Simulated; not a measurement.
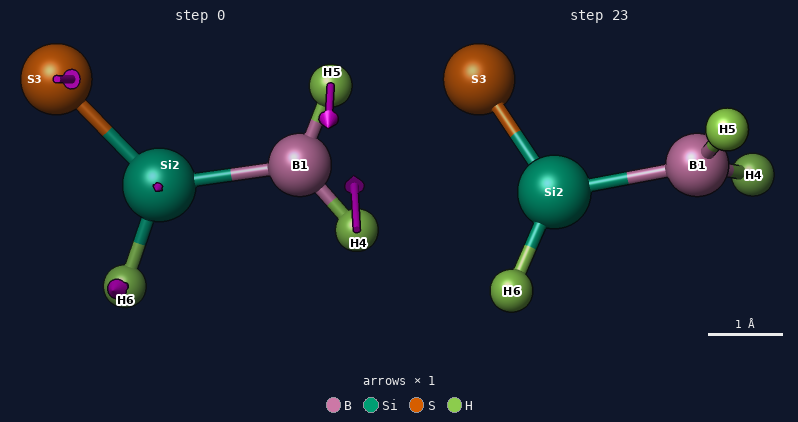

The structure of BSiH₃S before (left) and after (right) a relaxation, at one scale. The purple arrows give the displacements, at their true length.

A ball-and-stick model, seen face on.

Theory: RKS PBE0-D4/def2-TZVP. (force threshold 0.005 eV/Å; at most 200 steps)

**What changed between the two?**

The largest move after the best rigid fit is that of H4, 1.18 Å. By element the largest moves are H 1.18 Å, S 0.68 Å, Si 0.13 Å, B 0.02 Å. Near-neighbour distances that change, for instance: Si2–S3 1.999 → 1.952 Å, B1–Si2 1.944 → 1.982 Å, Si2–H6 1.469 → 1.492 Å, B1–H4 1.171 → 1.194 Å. Among the angles between lasting bonds that change: B1–Si2–S3 125.7° → 113.8°, S3–Si2–H6 116.5° → 124.8°, B1–Si2–H6 117.8° → 121.3°. Among other motions, groups turn about B1–Si2 by about 90°. The energy falls by 0.205 eV in 20 accepted moves (23 points after the start). Largest force component: 1.5 eV/Å at the start, 0.0038 eV/Å at the end. The line search rejected the trial steps at points 7, 14, 20 of the run, counted from 0. The forces were under the threshold at step 4 (counted from 0), but the run went on from there.

Timing: the PBE0-D4/def2-TZVP relaxation behind this (6 atoms in its input) took 40 s of wall time on 2 threads of Arm Neoverse V2. The command was `dft run in.yaml --threads 2 --pin off --events-out ev --progress --plain --max-ram 4352MiB`. The host was shared, so the time is rough. The program was a development build.
